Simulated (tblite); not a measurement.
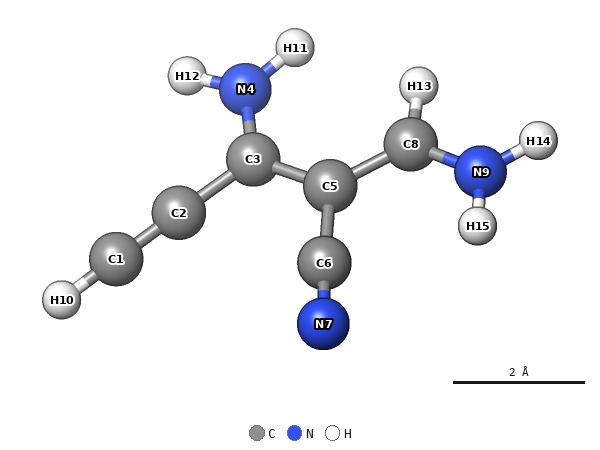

**Figure 1.** The structure (ball-and-stick view, seen at a tilt; atoms are numbered from 1 in the order of the input). Bond lengths as drawn: C–C 1.20 to 1.42 Å, C–H 1.05 to 1.08 Å, C–N 1.14 to 1.32 Å and H–N 1.01 Å.

## Frequency calculation, with input and output: C6H6N3 (charge +1)

C6H6N3, charge +1, computed with GFN2-xTB harmonic vibrations, gas phase (tblite 0.8.0).

It belongs to a series of runs on one base structure; here: H replaced by C#N and C#C.

### Log
```
mode    cm-1     km/mol
  1      51.9      3.27
  2     104.6      3.21
  3     145.3      6.71
  4     154.7      3.36
  5     215.9      1.42
  6     221.0      0.75
  7     271.2      3.62
  8     369.0      2.69
  9     441.6      0.73
 10     465.1      0.77
 11     496.2      3.19
 12     546.8     97.09
 13     583.0    130.20
 14     589.1      0.14
 15     598.4      0.76
 16     618.3    209.80
 17     663.5     56.24
 18     697.6     24.79
 19     718.6     43.83
 20     730.8      0.03
 21     914.0      0.15
 22     922.4     35.68
 23    1023.7      9.85
 24    1123.2      9.05
 25    1287.4     54.96
 26    1305.9      7.86
 27    1379.0     10.14
 28    1415.0     41.87
 29    1458.9     82.51
 30    1547.1   1009.87
 31    1589.9    583.56
 32    2230.7    154.53
 33    2386.5    117.33
 34    3053.6      6.28
 35    3356.8     90.28
 36    3383.6    200.03
 37    3428.0    159.74
 38    3466.5    135.85
 39    3485.2     38.06
```

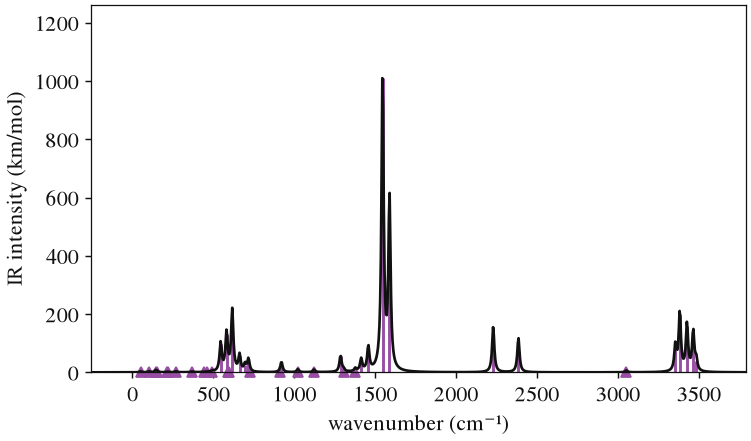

**Figure 2.** Harmonic infrared spectrum, unscaled: sticks (degenerate modes added up, dark ones marked on the axis) with a Lorentzian envelope of 16 cm⁻¹ full width, scaled to the tallest stick. 39 modes from 52 to 3485 cm⁻¹, none imaginary. The strongest line is at 1547 cm⁻¹ (1010 km/mol).

This output came from the following input.

### Input
```
{"job": {"kind": "ir", "xc": "GFN2-xTB", "basis": "xTB"}, "charge": 1, "multiplicity": 1}
C      3.133384     0.227712    -0.643789
C      2.030841    -0.207091    -0.437187
C      0.727781    -0.698165    -0.197674
N      0.542990    -2.004620    -0.251184
C     -0.270067     0.263912     0.081261
C      0.146873     1.625410     0.125902
N      0.426867     2.732959     0.177772
C     -1.616393    -0.005429     0.311157
N     -2.505391     0.925727     0.566463
H      4.096150     0.614170    -0.824038
H     -0.352511    -2.436846    -0.084744
H      1.323215    -2.611787    -0.459784
H     -1.984510    -1.024084     0.279433
H     -3.477671     0.706708     0.724975
H     -2.225973     1.899415     0.609525
```

The first line tells a small driver script what to run in tblite; the rest is the geometry in Å.

Launched with:
```bash
OMP_NUM_THREADS=1 python <driver script> task.json out
```

### Results in brief

| quantity | value |
| --- | --- |
| outcome | converged |
| total energy | −656.2609 eV |
| zero-point energy | 67.8190 kcal/mol |
| hardware | 1 CPU thread, shared host |
| peak memory | 0.18 GiB |

Cost: the GFN2-xTB harmonic vibrations run behind this (15 atoms in its input) needed 0.45 s of wall time on one thread of Arm Neoverse V1. The machine was shared, so the time is rough.
